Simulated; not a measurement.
# MnAl3: one candidate structure, part 2 of 3

Where does MnAl3 go from the start given, Li3N type (P6/mmm, No. 191)?

DFT PBE, scalar-relativistic, plane waves, PAW. Earlier steps stand in the parts before.

## Step 3: Rough relaxation on the coarse mesh

Edit input.yaml of step 2 so:

```diff
@@ -6,3 +6,3 @@
   atoms:
-    - { symbol: Mn, position: [0.0, 0.0, 0.0], spin: 4.0 }
+    - { symbol: Mn, position: [0.0, 0.0, 0.0] }
     - { symbol: Al, position: [0.0, 0.0, 0.5] }
@@ -23,4 +23,6 @@
   eigenvalues: true
-  populations: true
-magnetization:
-  spin_polarized: true
+relax:
+  adjacent_minimum: "off"
+  f_tol: 0.04
+  max_steps: 70
+  cell: { stress_tol: 0.4 }
```

Launch:

```console
$ dft run input.yaml --threads 1 --pin off --max-ram 2560MiB --backend cpu --events-out ev --progress --plain --runs-dir out
```

Log:

```text
Warning: RAYON_NUM_THREADS=1 ignored (pool sized by the plan → 1); use --threads N
Engine: dft, aarch64-unknown-linux-gnu
Pseudopotentials: kind: paw
Pseudopotential: Mn, paw, valence charge 15, recommended cutoff 420 eV (normal), Mn.paw
Pseudopotential: Al, paw, valence charge 3, recommended cutoff 420 eV (normal), Al.paw
Functional definition: PBE
  parameter kappa = 0.804
  parameter beta = 0.06672455060314922
  exchange = pbe_x(kappa = kappa, mu = beta*pi^2/3)
  correlation = pbe_c(beta = beta)
Crystal: 4 atoms, lattice volume = 60.841 Å³
Basis set: ecut = 420 eV, 1203 PW (Γ), exchange–correlation on 60×60×60 points (8 copies of the dense FFT grid, shifted against one another)
Bands: 16, of which v1, the nominal top of the filled ones, is band 12 counted from 1 (11 counted from 0)
Symmetry: 24 space group operations
Space group: P6/mmm (ITA 191), of the structure as read, at distance tolerance 3.9e-5 Å
k-points: 21 of 144
Non-local potential: Mn, projectors of the file, l = 0: 3, l = 1: 2, l = 2: 3, l = 3: 1
Non-local potential: Al, projectors of the file, l = 0: 2, l = 1: 2, l = 2: 1
PAW form: soft (Blöchl's): semilocal exchange-correlation on the pseudo side does not see the compensation charge
PAW one-centre angular grid: Mn, 590 points (default); XC on 64 Gauss nodes
PAW one-centre angular grid: Al, 110 points (default); XC on 64 Gauss nodes
Initial density: superposition of atomic densities (neutral atoms: chi_scale 0, normalization atom), corrected by the library's trained network
Initial wavefunctions: pseudopotential atomic-orbital guess
Functional: x = pbe(κ = 0.804, μ = 0.2195149727645171), c = pbe(β = 0.06672455060314922)
SCF iter   1: F=—  HF=-5509.625208 eV  |F-HF|=—  |Δ(HF+E_count)|=         —  Δρ=8.50e-3  dr2=1.96e-2  ethr=1.77e-3  ⟨swp⟩=5.7  Hψ=1835  notcnv=0
preconditioner: auto → Resta (q_TF=auto, 2.336 Å⁻¹)  ε∞=11.8  [insulator: Δε(μ)=0.124 eV  Ē_g=5.807 eV  σ=0.100 eV  W_gap=0.55  n_scr=20 (ndim 8)  ℏωp=19.0 eV  f_vac=0.000  D(μ)=3.02/eV (n_scr^D=22)  ε∞_Penn≈11.8]
SCF iter   2: F=—  HF=-5509.620773 eV  |F-HF|=—  |Δ(HF+E_count)|=   4.44e-3  Δρ=3.25e-3  dr2=4.33e-3  ethr=8.15e-5  ⟨swp⟩=1.0  Hψ=504  notcnv=0
preconditioner: auto → Kerker (q_TF=auto, 2.336 Å⁻¹)  [metal: Δε(μ)=0.096 eV  Ē_g=5.806 eV  σ=0.100 eV  W_gap=0.43  n_scr=20 (ndim 8)  ℏωp=19.0 eV  f_vac=0.000  D(μ)=3.11/eV (n_scr^D=22)]
SCF iter   3: F=—  HF=-5509.620387 eV  |F-HF|=—  |Δ(HF+E_count)|=   3.86e-4  Δρ=1.00e-3  dr2=5.82e-4  ethr=1.81e-5  ⟨swp⟩=2.1  Hψ=424  notcnv=0
SCF iter   4: F=—  HF=-5509.620365 eV  |F-HF|=—  |Δ(HF+E_count)|=   2.17e-5  Δρ=3.32e-4  dr2=1.16e-4  ethr=2.43e-6  ⟨swp⟩=2.4  Hψ=433  notcnv=0
SCF iter   5: F=—  HF=-5509.620358 eV  |F-HF|=—  |Δ(HF+E_count)|=   7.10e-6  Δρ=8.26e-5  dr2=6.40e-6  ethr=4.83e-7  ⟨swp⟩=2.1  Hψ=423  notcnv=0
SCF iter   6: F=—  HF=-5509.620280 eV  |F-HF|=—  |Δ(HF+E_count)|=   7.85e-5  Δρ=3.43e-5  dr2=1.04e-6  ethr=2.67e-8  ⟨swp⟩=2.5  Hψ=466  notcnv=0
SCF iter   7: F=—  HF=-5509.620280 eV  |F-HF|=—  |Δ(HF+E_count)|=   2.40e-7  Δρ=1.34e-5  dr2=1.14e-7  ethr=4.35e-9  ⟨swp⟩=2.1  Hψ=473  notcnv=0
SCF iter   8: F=-5509.620280 eV  HF=-5509.620280 eV  |F-HF|=1.74e-9  |Δ(HF+E_count)|=   5.80e-9  Δρ=1.80e-6  dr2=1.51e-9  ethr=4.17e-10  ⟨swp⟩=4.8  Hψ=1131  notcnv=0
SCF 1 converged in 8 iterations: F = -5509.620280 eV  dr2 = 1.51e-9
relax step   1: F+E_penalty+E_count = -5509.62027998 eV  Δ(F+E_penalty+E_count) = +0.000e0 eV  max|allowed force component| = 9.252e-18 eV/Å  Δτ_max = 0.0000 Å  P = +27.937 GPa  Ω = 60.841 Å³  (8 SCF iters, dr2 threshold 1.00e-7 eV, accepted)
Crystal: 4 atoms, lattice volume = 68.493 Å³
Basis set: ecut = 420 eV, 1353 PW (Γ), exchange–correlation on 60×60×60 points (8 copies of the dense FFT grid, shifted against one another)
Initial density: handed on by an earlier stage of this run
Initial wavefunctions: those handed on with the density
SCF iter   1: F=—  HF=-5510.634125 eV  |F-HF|=—  |Δ(HF+E_count)|=         —  Δρ=3.52e-2  dr2=1.44e0  ethr=3.10e-3  ⟨swp⟩=6.6  Hψ=1940  notcnv=0
preconditioner: auto → Kerker (q_TF=auto, 2.291 Å⁻¹)  [metal: Δε(μ)=0.089 eV  Ē_g=5.293 eV  σ=0.100 eV  W_gap=0.44  n_scr=20 (ndim 8)  ℏωp=17.9 eV  f_vac=0.000  D(μ)=3.69/eV (n_scr^D=28)]
SCF iter   2: F=—  HF=-5510.528588 eV  |F-HF|=—  |Δ(HF+E_count)|=   1.06e-1  Δρ=1.51e-2  dr2=3.58e-1  ethr=3.10e-3  ⟨swp⟩=2.0  Hψ=567  notcnv=0  defer=4
SCF iter   3: F=—  HF=-5510.481851 eV  |F-HF|=—  |Δ(HF+E_count)|=   4.67e-2  Δρ=2.76e-3  dr2=1.52e-2  ethr=1.49e-3  ⟨swp⟩=1.8  Hψ=373  notcnv=0  defer=4
SCF iter   4: F=—  HF=-5510.480725 eV  |F-HF|=—  |Δ(HF+E_count)|=   1.13e-3  Δρ=1.83e-3  dr2=2.67e-3  ethr=6.34e-5  ⟨swp⟩=2.4  Hψ=562  notcnv=0  defer=3
SCF iter   5: F=—  HF=-5510.480833 eV  |F-HF|=—  |Δ(HF+E_count)|=   1.08e-4  Δρ=6.55e-4  dr2=3.75e-4  ethr=1.11e-5  ⟨swp⟩=2.2  Hψ=466  notcnv=0  defer=3
SCF iter   6: F=—  HF=-5510.480739 eV  |F-HF|=—  |Δ(HF+E_count)|=   9.35e-5  Δρ=2.76e-4  dr2=3.44e-5  ethr=1.56e-6  ⟨swp⟩=2.1  Hψ=488  notcnv=0  defer=3
SCF iter   7: F=—  HF=-5510.480743 eV  |F-HF|=—  |Δ(HF+E_count)|=   3.63e-6  Δρ=1.10e-4  dr2=9.70e-6  ethr=1.43e-7  ⟨swp⟩=2.2  Hψ=549  notcnv=0  defer=3
SCF iter   8: F=-5510.480743 eV  HF=-5510.480743 eV  |F-HF|=5.09e-8  |Δ(HF+E_count)|=   7.53e-8  Δρ=1.04e-5  dr2=8.40e-8  ethr=1.67e-9  ⟨swp⟩=5.5  Hψ=1802  notcnv=0
SCF 2 converged in 8 iterations: F = -5510.480743 eV  dr2 = 8.40e-8
relax step   2: F+E_penalty+E_count = -5510.48074292 eV  Δ(F+E_penalty+E_count) = -8.605e-1 eV  max|allowed force component| = 2.776e-17 eV/Å  Δτ_max = 0.0000 Å  P = +10.138 GPa  Ω = 68.493 Å³  energy of the carried Pulay correction = -2.339e-3 eV  (8 SCF iters, dr2 threshold 4.00e-7 eV, accepted)
Crystal: 4 atoms, lattice volume = 73.665 Å³
Basis set: ecut = 420 eV, 1449 PW (Γ), exchange–correlation on 60×60×60 points (8 copies of the dense FFT grid, shifted against one another)
iter 1 solved again at ethr=1.91e-3 eV; its pass at ethr=3.10e-3 eV (dr2=4.58e-1 eV) is discarded
SCF iter   1: F=—  HF=-5510.721155 eV  |F-HF|=—  |Δ(HF+E_count)|=         —  Δρ=1.83e-2  dr2=4.47e-1  ethr=1.91e-3  ⟨swp⟩=1.0  Hψ=2326  notcnv=0
preconditioner: auto → Kerker (q_TF=auto, 2.263 Å⁻¹)  [metal: Δε(μ)=0.026 eV  Ē_g=5.010 eV  σ=0.100 eV  W_gap=0.15  n_scr=20 (ndim 8)  ℏωp=17.3 eV  f_vac=0.000  D(μ)=3.90/eV (n_scr^D=28)]
SCF iter   2: F=—  HF=-5510.688408 eV  |F-HF|=—  |Δ(HF+E_count)|=   3.27e-2  Δρ=8.30e-3  dr2=1.20e-1  ethr=1.86e-3  ⟨swp⟩=2.0  Hψ=397  notcnv=0
SCF iter   3: F=—  HF=-5510.672613 eV  |F-HF|=—  |Δ(HF+E_count)|=   1.58e-2  Δρ=1.20e-3  dr2=3.66e-3  ethr=5.01e-4  ⟨swp⟩=1.7  Hψ=368  notcnv=0
SCF iter   4: F=—  HF=-5510.672149 eV  |F-HF|=—  |Δ(HF+E_count)|=   4.64e-4  Δρ=5.13e-4  dr2=3.22e-4  ethr=1.53e-5  ⟨swp⟩=2.4  Hψ=586  notcnv=0
SCF iter   5: F=—  HF=-5510.672120 eV  |F-HF|=—  |Δ(HF+E_count)|=   2.81e-5  Δρ=2.71e-4  dr2=6.14e-5  ethr=1.34e-6  ⟨swp⟩=2.0  Hψ=505  notcnv=0
SCF iter   6: F=—  HF=-5510.672131 eV  |F-HF|=—  |Δ(HF+E_count)|=   1.08e-5  Δρ=1.52e-4  dr2=1.13e-5  ethr=2.56e-7  ⟨swp⟩=2.3  Hψ=488  notcnv=0
SCF iter   7: F=—  HF=-5510.672130 eV  |F-HF|=—  |Δ(HF+E_count)|=   7.66e-7  Δρ=3.34e-5  dr2=9.13e-7  ethr=4.69e-8  ⟨swp⟩=2.0  Hψ=461  notcnv=0
SCF iter   8: F=-5510.672130 eV  HF=-5510.672130 eV  |F-HF|=2.77e-8  |Δ(HF+E_count)|=   2.79e-8  Δρ=6.50e-6  dr2=3.62e-8  ethr=1.67e-9  ⟨swp⟩=6.6  Hψ=1621  notcnv=0
SCF 3 converged in 8 iterations: F = -5510.672130 eV  dr2 = 3.62e-8
relax step   3: F+E_penalty+E_count = -5510.67213046 eV  Δ(F+E_penalty+E_count) = -1.914e-1 eV  max|allowed force component| = 2.544e-17 eV/Å  Δτ_max = 0.0000 Å  P = +2.123 GPa  Ω = 73.665 Å³  energy of the carried Pulay correction = -3.770e-3 eV  (8 SCF iters, dr2 threshold 4.00e-7 eV, accepted)
Crystal: 4 atoms, lattice volume = 75.173 Å³
Basis set: ecut = 420 eV, 1461 PW (Γ), exchange–correlation on 60×60×60 points (8 copies of the dense FFT grid, shifted against one another)
iter 1 solved again at ethr=1.42e-4 eV; its pass at ethr=3.10e-3 eV (dr2=3.40e-2 eV) is discarded
SCF iter   1: F=—  HF=-5510.686249 eV  |F-HF|=—  |Δ(HF+E_count)|=         —  Δρ=4.80e-3  dr2=3.14e-2  ethr=1.42e-4  ⟨swp⟩=1.0  Hψ=2257  notcnv=0
preconditioner: auto → Kerker (q_TF=auto, 2.256 Å⁻¹)  [metal: Δε(μ)=0.045 eV  Ē_g=4.950 eV  σ=0.100 eV  W_gap=0.25  n_scr=20 (ndim 8)  ℏωp=17.1 eV  f_vac=0.000  D(μ)=4.06/eV (n_scr^D=28)]
SCF iter   2: F=—  HF=-5510.684046 eV  |F-HF|=—  |Δ(HF+E_count)|=   2.20e-3  Δρ=2.29e-3  dr2=9.23e-3  ethr=1.31e-4  ⟨swp⟩=1.0  Hψ=336  notcnv=0
SCF iter   3: F=—  HF=-5510.682888 eV  |F-HF|=—  |Δ(HF+E_count)|=   1.16e-3  Δρ=3.13e-4  dr2=2.47e-4  ethr=3.85e-5  ⟨swp⟩=1.5  Hψ=371  notcnv=0
SCF iter   4: F=—  HF=-5510.682795 eV  |F-HF|=—  |Δ(HF+E_count)|=   9.21e-5  Δρ=2.31e-4  dr2=5.14e-5  ethr=1.03e-6  ⟨swp⟩=2.0  Hψ=518  notcnv=0
SCF iter   5: F=—  HF=-5510.682801 eV  |F-HF|=—  |Δ(HF+E_count)|=   5.54e-6  Δρ=8.74e-5  dr2=9.99e-6  ethr=2.14e-7  ⟨swp⟩=2.2  Hψ=490  notcnv=0
SCF iter   6: F=—  HF=-5510.682802 eV  |F-HF|=—  |Δ(HF+E_count)|=   7.84e-7  Δρ=2.94e-5  dr2=8.40e-7  ethr=4.16e-8  ⟨swp⟩=2.4  Hψ=499  notcnv=0
SCF iter   7: F=-5510.682802 eV  HF=-5510.682802 eV  |F-HF|=9.55e-8  |Δ(HF+E_count)|=   9.28e-8  Δρ=1.28e-5  dr2=1.52e-7  ethr=1.67e-9  ⟨swp⟩=6.0  Hψ=1563  notcnv=0
SCF 4 converged in 7 iterations: F = -5510.682802 eV  dr2 = 1.52e-7
relax step   4: F+E_penalty+E_count = -5510.68280175 eV  Δ(F+E_penalty+E_count) = -1.067e-2 eV  max|allowed force component| = 3.527e-17 eV/Å  Δτ_max = 0.0000 Å  P = +0.247 GPa  Ω = 75.173 Å³  energy of the carried Pulay correction = -4.167e-3 eV  (7 SCF iters, dr2 threshold 4.00e-7 eV, accepted)
Basis set: ecut = 420 eV, 1461 PW (Γ), exchange–correlation on 60×60×64 points (8 copies of the dense FFT grid, shifted against one another)
Initial wavefunctions: pseudopotential atomic-orbital guess (no wavefunctions were taken with the density)
iter 1 solved again at ethr=9.10e-8 eV; its pass at ethr=3.10e-3 eV (dr2=2.18e-5 eV) is discarded
SCF iter   1: F=—  HF=-5510.698545 eV  |F-HF|=—  |Δ(HF+E_count)|=         —  Δρ=3.55e-4  dr2=3.10e-5  ethr=9.10e-8  ⟨swp⟩=3.0  Hψ=2678  notcnv=0
preconditioner: auto → Kerker (q_TF=auto, 2.256 Å⁻¹)  [metal: Δε(μ)=0.046 eV  Ē_g=4.956 eV  σ=0.100 eV  W_gap=0.25  n_scr=20 (ndim 8)  ℏωp=17.1 eV  f_vac=0.000  D(μ)=4.08/eV (n_scr^D=28)]
SCF iter   2: F=—  HF=-5510.698585 eV  |F-HF|=—  |Δ(HF+E_count)|=   3.98e-5  Δρ=2.46e-4  dr2=2.46e-5  ethr=9.10e-8  ⟨swp⟩=3.0  Hψ=591  notcnv=0
SCF iter   3: F=—  HF=-5510.698439 eV  |F-HF|=—  |Δ(HF+E_count)|=   1.45e-4  Δρ=4.57e-5  dr2=1.59e-6  ethr=9.10e-8  ⟨swp⟩=2.4  Hψ=495  notcnv=0
SCF iter   4: F=—  HF=-5510.698434 eV  |F-HF|=—  |Δ(HF+E_count)|=   5.35e-6  Δρ=1.52e-5  dr2=2.12e-7  ethr=6.61e-9  ⟨swp⟩=1.0  Hψ=336  notcnv=0
SCF iter   5: F=—  HF=-5510.698434 eV  |F-HF|=—  |Δ(HF+E_count)|=   2.85e-8  Δρ=2.42e-6  dr2=6.71e-9  ethr=8.83e-10  ⟨swp⟩=1.1  Hψ=343  notcnv=0
SCF iter   6: F=-5510.698434 eV  HF=-5510.698434 eV  |F-HF|=5.73e-11  |Δ(HF+E_count)|=  2.90e-10  Δρ=5.94e-7  dr2=1.15e-10  ethr=1.07e-11  ⟨swp⟩=4.0  Hψ=1158  notcnv=0
SCF 5 converged in 6 iterations: F = -5510.698434 eV  dr2 = 1.15e-10
relax step   5: F+E_penalty+E_count = -5510.69843400 eV  Δ(F+E_penalty+E_count) = -1.563e-2 eV  max|allowed force component| = 3.527e-17 eV/Å  Δτ_max = 0.0000 Å  P = +0.570 GPa  Ω = 75.173 Å³  stress off target by 5.79e-1 GPa  SCF on the basis re-selected at this cell (its energy is not comparable with the rows above)  (6 SCF iters)
basis re-selected at this cell: Δ(F+E_penalty+E_count) = -1.563e-2 eV, ΔP = +0.323 GPa vs the last step (what re-selecting the basis moved, of the pressure what is left beyond the Pulay correction that the steps carried, after the strain that the cell walked since its last selection, with what the two solves' SCF thresholds leave and, on support functions, any second-order correction that the steps lacked; it is no measure of the basis error at this ecutwfc). The dense FFT grid was sized anew with the basis: this SCF ran on 30×30×32 points, the steps before it on 30×30×30, so part of this shift can come from that change (see relax.cell in the input reference). This SCF's stress stands 5.79e-1 GPa from its target on what of the cell is left free (relax.cell.stress_tol is 4.00e-1 GPa) and its largest allowed force component is 3.53e-17 eV/Å (relax.f_tol is 4.00e-2 eV/Å): not within both, so this SCF does not close the relaxation
Crystal: 4 atoms, lattice volume = 75.662 Å³
iter 1 solved again at ethr=1.37e-5 eV; its pass at ethr=3.10e-3 eV (dr2=3.29e-3 eV) is discarded
SCF iter   1: F=—  HF=-5510.699695 eV  |F-HF|=—  |Δ(HF+E_count)|=         —  Δρ=1.54e-3  dr2=3.18e-3  ethr=1.37e-5  ⟨swp⟩=1.0  Hψ=1778  notcnv=0
preconditioner: auto → Kerker (q_TF=auto, 2.253 Å⁻¹)  [metal: Δε(μ)=0.050 eV  Ē_g=4.930 eV  σ=0.100 eV  W_gap=0.27  n_scr=20 (ndim 8)  ℏωp=17.1 eV  f_vac=0.000  D(μ)=4.11/eV (n_scr^D=28)]
SCF iter   2: F=—  HF=-5510.699484 eV  |F-HF|=—  |Δ(HF+E_count)|=   2.11e-4  Δρ=7.04e-4  dr2=8.75e-4  ethr=1.33e-5  ⟨swp⟩=1.0  Hψ=336  notcnv=0
SCF iter   3: F=—  HF=-5510.699374 eV  |F-HF|=—  |Δ(HF+E_count)|=   1.10e-4  Δρ=1.29e-4  dr2=3.59e-5  ethr=3.65e-6  ⟨swp⟩=1.2  Hψ=343  notcnv=0
SCF iter   4: F=—  HF=-5510.699210 eV  |F-HF|=—  |Δ(HF+E_count)|=   1.65e-4  Δρ=6.53e-5  dr2=4.34e-6  ethr=1.49e-7  ⟨swp⟩=2.3  Hψ=477  notcnv=0
SCF iter   5: F=—  HF=-5510.699210 eV  |F-HF|=—  |Δ(HF+E_count)|=   5.52e-7  Δρ=2.02e-5  dr2=4.46e-7  ethr=1.81e-8  ⟨swp⟩=2.5  Hψ=500  notcnv=0
SCF iter   6: F=-5510.699210 eV  HF=-5510.699210 eV  |F-HF|=2.38e-8  |Δ(HF+E_count)|=   8.64e-8  Δρ=1.05e-5  dr2=4.84e-8  ethr=1.67e-9  ⟨swp⟩=5.0  Hψ=1373  notcnv=0
SCF 6 converged in 6 iterations: F = -5510.699210 eV  dr2 = 4.84e-8
relax step   6: F+E_penalty+E_count = -5510.69921015 eV  Δ(F+E_penalty+E_count) = -7.761e-4 eV  max|allowed force component| = 4.626e-17 eV/Å  Δτ_max = 0.0000 Å  P = +0.028 GPa  Ω = 75.662 Å³  energy of the carried Pulay correction = -1.304e-4 eV  (6 SCF iters, dr2 threshold 4.00e-7 eV, accepted)
iter 1 solved again at ethr=2.49e-7 eV; its pass at ethr=3.10e-3 eV (dr2=5.98e-5 eV) is discarded
SCF iter   1: F=—  HF=-5510.699507 eV  |F-HF|=—  |Δ(HF+E_count)|=         —  Δρ=1.26e-5  dr2=6.05e-8  ethr=2.49e-7  ⟨swp⟩=3.0  Hψ=2637  notcnv=0
preconditioner: auto → Kerker (q_TF=auto, 2.253 Å⁻¹)  [metal: Δε(μ)=0.047 eV  Ē_g=4.932 eV  σ=0.100 eV  W_gap=0.26  n_scr=20 (ndim 8)  ℏωp=17.1 eV  f_vac=0.000  D(μ)=4.11/eV (n_scr^D=28)]
SCF iter   2: F=—  HF=-5510.699346 eV  |F-HF|=—  |Δ(HF+E_count)|=   1.61e-4  Δρ=4.58e-6  dr2=1.36e-8  ethr=2.52e-10  ⟨swp⟩=2.1  Hψ=584  notcnv=0
SCF iter   3: F=—  HF=-5510.699346 eV  |F-HF|=—  |Δ(HF+E_count)|=   1.28e-8  Δρ=1.95e-6  dr2=5.09e-9  ethr=5.65e-11  ⟨swp⟩=2.1  Hψ=435  notcnv=0
iter 4 did not close the SCF: its close was put off for the readings that it lacked (scf_convergence_deferred on its scf_iter line)
SCF iter   4: F=-5510.699346 eV  HF=-5510.699346 eV  |F-HF|=6.37e-11  |Δ(HF+E_count)|=   3.10e-9  Δρ=7.46e-7  dr2=7.44e-10  ethr=2.12e-11  ⟨swp⟩=2.0  Hψ=425  notcnv=0
iter 5 did not close the SCF: its close was put off for the readings that it lacked (scf_convergence_deferred on its scf_iter line)
SCF iter   5: F=-5510.699346 eV  HF=-5510.699346 eV  |F-HF|=1.15e-10  |Δ(HF+E_count)|=  1.75e-10  Δρ=3.91e-7  dr2=1.57e-10  ethr=3.10e-12  ⟨swp⟩=2.0  Hψ=442  notcnv=0
SCF iter   6: F=-5510.699346 eV  HF=-5510.699346 eV  |F-HF|=1.18e-11  |Δ(HF+E_count)|=  1.09e-11  Δρ=1.79e-7  dr2=1.40e-11  ethr=1.00e-12  ⟨swp⟩=2.0  Hψ=992  notcnv=0
SCF 7 converged in 6 iterations: F = -5510.699346 eV  dr2 = 1.40e-11
relax step   7: F+E_penalty+E_count = -5510.69934554 eV  Δ(F+E_penalty+E_count) = -1.354e-4 eV  max|allowed force component| = 4.799e-17 eV/Å  Δτ_max = 0.0000 Å  P = +0.027 GPa  Ω = 75.662 Å³  stress off target by 4.66e-2 GPa  SCF on the basis re-selected at this cell (its energy is not comparable with the rows above)  (6 SCF iters)
basis re-selected at this cell: Δ(F+E_penalty+E_count) = -1.354e-4 eV, ΔP = -0.000 GPa vs the last step (what re-selecting the basis moved, of the pressure what is left beyond the Pulay correction that the steps carried, after the strain that the cell walked since its last selection, with what the two solves' SCF thresholds leave and, on support functions, any second-order correction that the steps lacked; it is no measure of the basis error at this ecutwfc). This SCF's stress stands 4.66e-2 GPa from its target on what of the cell is left free (relax.cell.stress_tol is 4.00e-1 GPa) and its largest allowed force component is 4.80e-17 eV/Å (relax.f_tol is 4.00e-2 eV/Å): within both
SCF converged after 6 iterations
Free energy (F): -5510.699346 eV
Harris-Foulkes:  -5510.699346 eV  (|F-HF|=1.18e-11)
Internal energy: -5510.678796 eV  (E = F + TS)
E sigma→0 (E₀):  -5510.689071 eV
Entropy (-TS):   -0.020549 eV (-5.137 meV/atom)
Fermi energy:    6.662035 eV
--- Per-component energies (eV) ---
  E_band       = -317.641176
  E_kinetic    = 378.653436
  E_local      = -3212.970446  (includes V_loc(G=0)·N_el)
  E_nonlocal   = 271.940120
  E_hartree    = 1394.383090
  E_xc         = -233.047179
  E_vxc        = -232.522712  (∫ρ·V_xc dr)
  E_paw        = -2702.775593  (= ΣΔE_a)
  E_vpaw       = -311.507589  (= ΣTr[D̂ρ^β])
  E_aug_tail   = -0.000017  (compensation charges beyond the density's cutoff)
  E_ewald      = -1406.862208
  E_smearing   = -0.020549  (= −TS)
  E_closure    = -0.000000  (closes the sum)
  Σ components = -5510.699346   (vs F -5510.699346, Δ=0.00e0)
--- Forces (eV/Å), atoms counted from 1 ---
  atom   1  Mn     0.00000000    -0.00000000     0.00000000
  atom   2  Al     0.00000000     0.00000000     0.00000000
  atom   3  Al    -0.00000000     0.00000000    -0.00000000
  atom   4  Al    -0.00000000    -0.00000000     0.00000000
  max |Σ_I F_I| component: 4.63e-18 eV/Å
--- Stress (GPa, compression-positive) ---
        0.017643      -0.000000       0.000000
       -0.000000       0.017643       0.000000
        0.000000       0.000000       0.046615
  P = ⅓ Tr σ = 0.0273 GPa (0.273 kbar)
--- Band table (eV; the first three rows and the last of 21) ---
  k-point 0: bands = ["-71.2933", "-40.1362", "-40.1362", "-40.0333", "-2.1589", "3.4350", "4.5818", "4.5818", "4.9274", "6.5867", "6.5867", "7.6861", "7.6861", "8.6190", "9.5730", "10.3142"]
  k-point 1: bands = ["-71.2933", "-40.1362", "-40.1362", "-40.0342", "-1.8482", "2.1576", "4.6352", "4.6352", "5.3052", "6.3534", "6.3534", "8.1969", "8.1969", "9.8743", "10.2130", "10.4313"]
  k-point 2: bands = ["-71.2932", "-40.1362", "-40.1362", "-40.0351", "-1.3946", "1.0939", "4.6905", "4.6905", "5.5640", "6.1989", "6.1989", "8.7373", "8.7373", "10.3273", "10.5055", "10.6282"]
  k-point 20: bands = ["-71.2932", "-40.1368", "-40.1368", "-40.0350", "1.6755", "1.6755", "2.7209", "3.2918", "4.3319", "4.3319", "5.7941", "6.5268", "6.5268", "8.2949", "8.2949", "11.8055"]
--- Relaxed structure (5 steps of the walk, 5 accepted, 2 SCFs on fresh bases) ---
  F+E_penalty+E_count = -5510.69934554 eV   max|allowed force component| = 4.799e-17 eV/Å   (the final SCF, on the basis selected at the relaxed cell)
  cell:  # Å, volume = 75.6621 Å³
    - [4.351274035772606, -1.07495563251414e-32, -4.2998225300565605e-34]
    - [-2.175637017886303, 3.7683138538067156, -1.2874015437043281e-34]
    - [1.0472345730770967e-34, -4.188938292308388e-34, 4.614398070563069]
  atoms:
    - { symbol: Mn, position: [-1.713291054905793e-35, -4.862127037244232e-35, -7.149086514521681e-36] }
    - { symbol: Al, position: [9.89194558463617e-35, -7.491462451947943e-35, 0.4999999999999999] }
    - { symbol: Al, position: [0.33333333333333326, 0.6666666666666666, 3.624011564767783e-36] }
    - { symbol: Al, position: [0.6666666666666667, 0.33333333333333326, 1.3942734078808285e-35] }
```

Wall time 9.8 s (1 thread of Arm Neoverse V2, shared host); peak memory 0.34 GiB.

Step by step:

| step | energy from step 1 (eV/cell) | largest force component (eV/Å) | pressure (GPa) | volume (Å³) |
| --- | --- | --- | --- | --- |
| 1 | 0.0000 | 0.0000 | 27.94 | 60.84 |
| 2 | -0.8605 | 0.0000 | 10.14 | 68.49 |
| 3 | -1.0518 | 0.0000 | 2.12 | 73.67 |
| 4 | -1.0625 | 0.0000 | 0.25 | 75.17 |
| 5 | -1.0782 | 0.0000 | 0.57 | 75.17 |
| 6 | -1.0789 | 0.0000 | 0.03 | 75.66 |
| 7 | -1.0791 | 0.0000 | 0.03 | 75.66 |

Step 1 is the start. Steps 5, 7 each repeat the geometry before them on a plane-wave basis chosen anew, so the energy can jump there without any move.

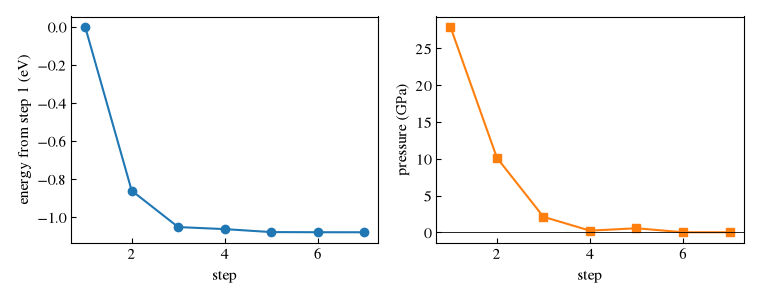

Energy and pressure along the relaxation.

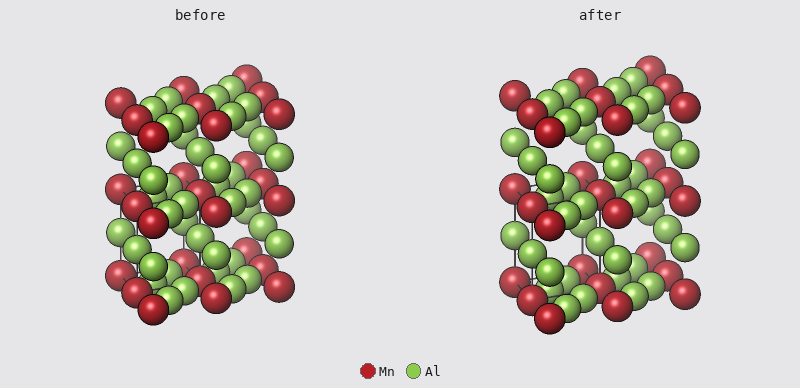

The structure before (left) and after (right) the relaxation, drawn at the same scale.

|  | before | after | change |
| --- | --- | --- | --- |
| a (Å) | 4.053 | 4.351 | +7.4 % |
| b (Å) | 4.053 | 4.351 | +7.4 % |
| c (Å) | 4.277 | 4.614 | +7.9 % |
| volume (Å³/atom) | 15.21 | 18.92 | +24.4 % |
| shortest distance (Å) | 2.139 | 2.307 | +7.9 % |
| space group (0.01 Å) | P6/mmm | P6/mmm | same |

Forces and stress were held to the start's 24 operations: a distortion of lower symmetry was not tested.

(Continued in part 3 of 3.)
